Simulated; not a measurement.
The system is armchair MoS2 nanoribbon (N = 8, bare edges).

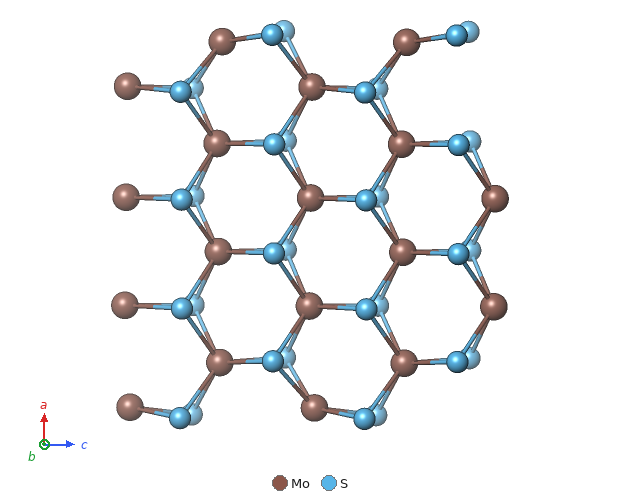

The structure (molybdenum brown, sulfur blue). 1×1×2 cells are drawn. Some periodic images of atoms are drawn too.

The cell holds 24 atoms: 8 Mo and 16 S. Its edges and angles: a = 18.130 Å, b = 10.120 Å, c = 5.471 Å, α = 90.0°, β = 90.0°, γ = 90.0°. Vacuum lies along a and b. The structure's axis is c.

```xyz
24
Lattice="18.1300 0.0000 0.0000 0.0000 10.1200 0.0000 0.0000 0.0000 5.4710" Properties=species:S:1:pos:R:3
Mo    3.6679    5.0600    0.1182
Mo    6.6738    5.0600    5.4372
Mo    9.8601    5.0600    0.0031
Mo   13.1340    5.0600    0.0457
S     3.4072    6.6154    1.7743
S     3.4072    3.5046    1.7743
S     6.6377    6.5925    1.8299
S     6.6377    3.5275    1.8299
S     9.8525    6.6296    1.8253
S     9.8525    3.4904    1.8253
S    13.0335    6.6584    1.7986
S    13.0335    3.4616    1.7986
Mo    4.9960    5.0600    2.7812
Mo    8.2699    5.0600    2.7386
Mo   11.4562    5.0600    2.7017
Mo   14.4621    5.0600    2.8537
S     5.0965    6.6584    4.5341
S     5.0965    3.4616    4.5341
S     8.2775    6.6296    4.5607
S     8.2775    3.4904    4.5607
S    11.4923    6.5925    4.5653
S    11.4923    3.5275    4.5653
S    14.7228    6.6154    4.5098
S    14.7228    3.5046    4.5098
```

Method: DFT PBE, plane waves, PAW; bands of a perfect wire. Settings: cutoff 420 eV, 1×1×15 k-mesh, Fermi-Dirac occupations, smearing width 0.05 eV, PAW set soft 2.

Q: What does the calculation give for the electronic bands?

The 208 valence electrons fill 104 bands exactly, which allows a gap. On this path the gap is direct, 0.53 eV, with the valence top at Γ and the conduction bottom at Γ.

Electronic bands along the path, in eV, zero at the Fermi level; v1 is the highest filled band, c1 the lowest empty one:

| point | v4 | v3 | v2 | v1 | c1 | c2 | c3 | c4 |
| --- | --- | --- | --- | --- | --- | --- | --- | --- |
| Γ | -0.57 | -0.55 | -0.29 | -0.25 | 0.28 | 0.33 | 0.34 | 0.35 |
| Z | -0.50 | -0.50 | -0.41 | -0.41 | 0.38 | 0.38 | 0.82 | 0.82 |

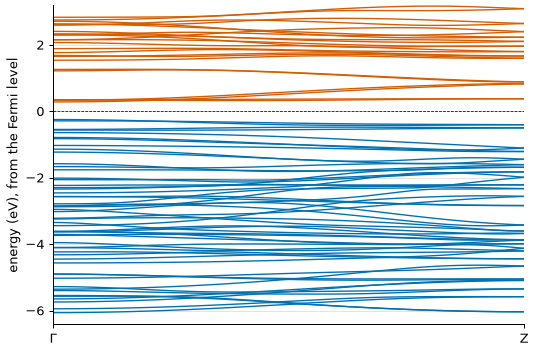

Electronic bands along the path; lines of filled and empty bands in two colours.

Measured cost: 6.3 min on 4 threads of Arm Neoverse V1, shared host (SCF, bands and DOS, PBE, MoS2, 24 atoms, k-mesh 1×1×15, cutoff 420 eV).

[Logs are printed without paths, hosts, clocks, repeated set-up lines and the standing remarks that a program may print on its own settings, such as how far it seeks lower states.]

[Hosts, paths, dates, database ids (printed as entryN), source tags and the programs' standing remarks are cut or masked in the printed files.]
